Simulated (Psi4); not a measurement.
# OMP2/def2-TZVP (core potential, density fitting for correlation) run of SiBiH5 (BiH2(SiH3))

What is the energy change on altering one bond length of SiBiH5 (BiH2(SiH3)) at OMP2/def2-TZVP (core potential, density fitting for correlation)? 

Program for the calculation: Psi4 1.11.

## (1) The system as given

SiBiH5: 7 atoms, total charge 0, spin state singlet. As SMILES, `[H][Bi]([H])[SiH3]`. Geometry: a GFN2-xTB relaxation, a rough one for these elements and not checked as a minimum.

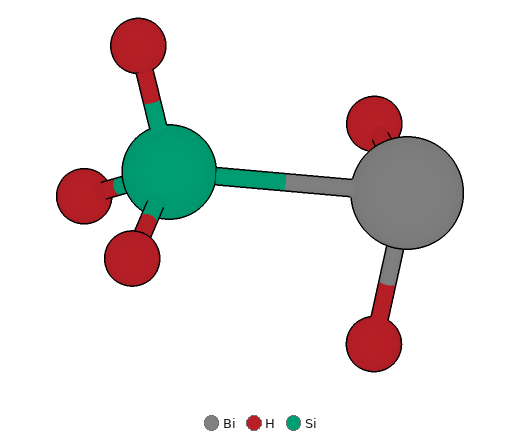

Viewed from a chosen angle; bismuth grey, hydrogen red, silicon teal.

## (2) The energy at OMP2/def2-TZVP (core potential, density fitting for correlation)

The input, bih5si.dat:

```
memory 1.6 GB

molecule {
  0 1
  Bi
  H 1 1.782833
  H 1 1.783875 2 89.05629
  Si 1 2.599129 2 88.35509 3 88.38794
  H 4 1.456224 1 114.70831 2 -51.30346
  H 4 1.464601 5 106.36041 3 103.46054
  H 4 1.462498 5 106.34874 6 112.01793
  units angstrom
  symmetry c1
}

set {
  basis           def2-TZVP
  reference       rhf
  puream          true
  e_convergence   1e-09
  d_convergence   1e-08
  scf_type        pk
  num_frozen_docc 9
}

e = energy("omp2")
```

Launch:

```
$ psi4 bih5si.dat bih5si.out -n 1
```

bih5si.out, shortened:

```text
[...]
    !!!  WARNING: ECP capability is in beta. Please check occupations closely.  !!!
[...]
  Running in c1 symmetry.
[...]
  Nuclear repulsion =  111.538802733885021
[...]
  Multiplicity = 1
[...]
  Nalpha       = 21
  Nbeta        = 21
[...]
    Number of basis functions: 117
[...]
   @RHF iter   1:  -505.24475061414523   -1.87962e+00   4.35324e-03 ADIIS/DIIS
[...]
   @RHF iter  12:  -505.38373840944013   -1.23350e-11   4.80845e-09 DIIS
[...]
    Orbital Energies [Eh]
    ---------------------
    Doubly Occupied:
       1A    -68.769277     2A     -6.683760     3A     -6.121526
       4A     -4.262374     5A     -4.261577     6A     -4.258020
       7A     -4.227457     8A     -4.227289     9A     -4.227191
      10A     -1.321855    11A     -1.319326    12A     -1.313895
      13A     -1.313241    14A     -1.309830    15A     -0.796165
      16A     -0.693993    17A     -0.488824    18A     -0.488088
      19A     -0.435286    20A     -0.398327    21A     -0.349221
[...]
  @RHF Final Energy:  -505.38373840944013
   => Energetics <=
    Nuclear Repulsion Energy =            111.5388027338850208
    One-Electron Energy =                -999.3120365592685630
    Two-Electron Energy =                 382.3894954159433723
    Total Energy =                       -505.3837384094401273
[...]
 Multipole Moments:
 ------------------------------------------------------------------------------------
     Multipole            Electronic (a.u.)      Nuclear  (a.u.)        Total (a.u.)
 ------------------------------------------------------------------------------------
 L = 1.  Multiply by 2.5417464519 to convert [e a0] to [Debye]
 Dipole X            :        -59.8961152           59.6646420           -0.2314731
 Dipole Y            :         -4.5859591            4.3591478           -0.2268113
 Dipole Z            :         -4.6960640            4.4605832           -0.2354808
 Magnitude           :                                                    0.4005926
[...]
	Warning: cc_lambda option is changed to TRUE
	For this residual convergence, default PCG convergence is:     1.00e-07
[...]
	DF-MP2 Total Energy (a.u.)         :  -505.94825799263316
[...]
	DF-MP2 Total Energy (a.u.)         :  -505.96352438899521
[...]
	DF-OMP2 Total Energy (a.u.)        :  -505.96352438903392
[...]
```

Wall time 40 s (1 thread of Intel Xeon Platinum 8488C (Sapphire Rapids), shared host); peak memory 0.56 GiB.

## (3) The distorted shape at the same level

The input, input.dat:

```
memory 1.6 GB

molecule system {
  0 1
  Bi     1.003145     0.576623     1.773652
  H      2.417345     0.459263     0.694412
  H     -0.113720     2.292480     0.050760
  Si    -0.087485    -1.364217     0.432332
  H     -0.108425    -1.170277    -1.010768
  H     -1.476235    -1.591537     0.838232
  H      0.599085    -2.634017     0.667132
  symmetry c1
}

set {
  basis def2-TZVP
  puream true
  e_convergence 1e-09
  d_convergence 1e-08
  scf_type pk
  num_frozen_docc 9
}

result, w = energy("omp2", return_wfn=True)
```

Launch:

```
$ psi4 -n 1 input.dat output.dat
```

output.dat, shortened:

```text
[...]
    !!!  WARNING: ECP capability is in beta. Please check occupations closely.  !!!
[...]
  Running in c1 symmetry.
[...]
  Nuclear repulsion =  108.808810128564986
[...]
  Multiplicity = 1
[...]
  Nalpha       = 21
  Nbeta        = 21
[...]
    Number of basis functions: 117
[...]
   @RHF iter   1:  -505.13849641518897   -1.95012e+00   4.53698e-03 DIIS/ADIIS
[...]
   @RHF iter  13:  -505.30826205853975   -4.94538e-12   6.47003e-09 DIIS
[...]
    Orbital Energies [Eh]
    ---------------------
    Doubly Occupied:
       1A    -68.779130     2A     -6.714346     3A     -6.131299
       4A     -4.294691     5A     -4.290688     6A     -4.287681
       7A     -4.237273     8A     -4.237044     9A     -4.236923
      10A     -1.349630    11A     -1.347050    12A     -1.343982
      13A     -1.343170    14A     -1.338357    15A     -0.793470
      16A     -0.696663    17A     -0.495202    18A     -0.493913
      19A     -0.429483    20A     -0.368147    21A     -0.330363
[...]
  @RHF Final Energy:  -505.30826205853975
   => Energetics <=
    Nuclear Repulsion Energy =            108.8088101285649856
    One-Electron Energy =                -993.1571310489821371
    Two-Electron Energy =                 379.0400588618773554
    Total Energy =                       -505.3082620585397535
[...]
 Multipole Moments:
 ------------------------------------------------------------------------------------
     Multipole            Electronic (a.u.)      Nuclear  (a.u.)        Total (a.u.)
 ------------------------------------------------------------------------------------
 L = 1.  Multiply by 2.5417464519 to convert [e a0] to [Debye]
 Dipole X            :         25.0059902          -24.6119581            0.3940321
 Dipole Y            :         41.4647048          -42.1565579           -0.6918531
 Dipole Z            :         35.9762763          -35.0728728            0.9034035
 Magnitude           :                                                    1.2041844
[...]
	Warning: cc_lambda option is changed to TRUE
	For this residual convergence, default PCG convergence is:     1.00e-07
[...]
	DF-MP2 Total Energy (a.u.)         :  -505.87560377051466
[...]
	DF-MP2 Total Energy (a.u.)         :  -505.89274222954498
[...]
	DF-OMP2 Total Energy (a.u.)        :  -505.89274222961609
[...]
```

It took 33 s on 1 thread of Intel Xeon Platinum 8488C (Sapphire Rapids), shared host; peak memory 0.56 GiB.

## (4) Summary of results

Level: OMP2/def2-TZVP (core potential, density fitting for correlation), 9 core orbitals frozen.

| quantity | value |
| --- | --- |
| first shape: total energy | -505.96352 Eh |
| first shape: HOMO energy (Hartree–Fock orbitals) | -9.50 eV |
| first shape: LUMO energy (Hartree–Fock orbitals) | 2.19 eV |
| first shape: HOMO–LUMO gap (Hartree–Fock orbitals) | 11.70 eV |
| first shape: correlation energy (9 core orbitals frozen) | -579.8 mEh |
| distorted shape: total energy | -505.89274 Eh |
| distorted shape: HOMO energy (Hartree–Fock orbitals) | -8.99 eV |
| distorted shape: LUMO energy (Hartree–Fock orbitals) | -0.11 eV |
| distorted shape: HOMO–LUMO gap (Hartree–Fock orbitals) | 8.88 eV |
| distorted shape: correlation energy (9 core orbitals frozen) | -584.5 mEh |
| energy change with the Bi1–H3 bond stretched from 1.784 to 2.676 Å | 1.926 eV |

In words: One bond (distorted shape) is far stretched, which a spin-restricted single reference describes badly; perturbation theory on it can break down and give far too much correlation. With the Bi1–H3 bond stretched from 1.784 to 2.676 Å the energy rises by 1.93 eV (186 kJ/mol). The first shape isn't relaxed at this level, so the change isn't measured from a minimum. A restricted reference can't describe the breaking bond well at this length.
